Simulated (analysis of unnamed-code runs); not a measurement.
# Configuration-coordinate diagram: V_Al–O_N in AlN

A pair of an Al vacancy and O on an N site (V_Al–O_N) in AlN (P6₃mc), charge −1, in a supercell of 96 atoms. The excited state was held by fixing the occupations (ΔSCF, LDA). Points are runs on the straight line between the two relaxed structures, lines harmonic fits. The two panels have one scale, with a break between them.

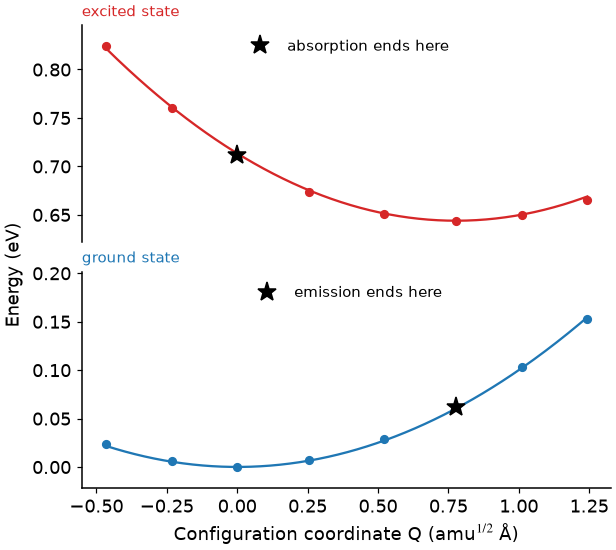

The two minima lie 0.78 amu¹ᐟ² Å apart, and the upper one is 0.64 eV higher. Absorption, straight up from the ground state's minimum, takes 0.71 eV and emission gives back 0.58 eV, so the Stokes shift is 0.13 eV. The zero-phonon line between the minima is at 0.64 eV. The curvatures amount to vibrations of 29 meV below and 31 meV above; with the relaxation energies of 0.06 and 0.07 eV this gives Huang–Rhys factors of 2.1 and 2.2. One effective coordinate stands for all vibrations here.

Values given without a source come from calculations.

Measured cost of this study's runs, whether or not they are used above, all on 4 threads of Intel Xeon Platinum 8259CL at 2.50GHz (Skylake/Cascade Lake), shared host:

| run | level | formula | atoms | charge | k-mesh | cutoff | runs | wall time |
| --- | --- | --- | --- | --- | --- | --- | --- | --- |
| relaxation of atoms | LDA, spin-polarised | Al47N47O | 95 | -1 | 1×1×1 | 420 eV | 1 | 84 s |
| write-host-input (post-processing) | LDA | AlN | 4 | 0 | – | – | 2 | 0.52 to 0.58 s each |
| relaxation of atoms | LDA | AlN | 12 | 0 | 2×2×2 | 420 eV | 1 | 0.83 s |
| SCF and fields at the nuclei | LDA, spin-polarised | Al47N47O | 95 | -1 | 1×1×1 | 420 eV | 1 | 32 s |
| SCF | LDA | Al47N47O | 95 | 0 | 1×1×1 | 420 eV | 1 | 9.5 s |
| SCF | LDA | AlN | 12 | 0 | 2×2×2 | 420 eV | 1 | 0.54 s |
| SCF and bands | LDA | AlN | 4 | 0 | 10×10×6 | 420 eV | 1 | 1.6 s |
| place-levels (post-processing) | LDA | Al47N47O | 95 | 0 | – | – | 1 | 0.27 s |
| SCF, from a saved state | LDA, spin-polarised | Al47N47O | 95 | -1 | 1×1×1 | 420 eV | 18 | 4 to 25 s each |
| relaxation of atoms, from a saved state | LDA, spin-polarised | Al47N47O | 95 | -1 | 1×1×1 | 420 eV | 1 | 84 s |

Each time is that of one step. Some steps read the files of earlier runs, which need not all be listed here.
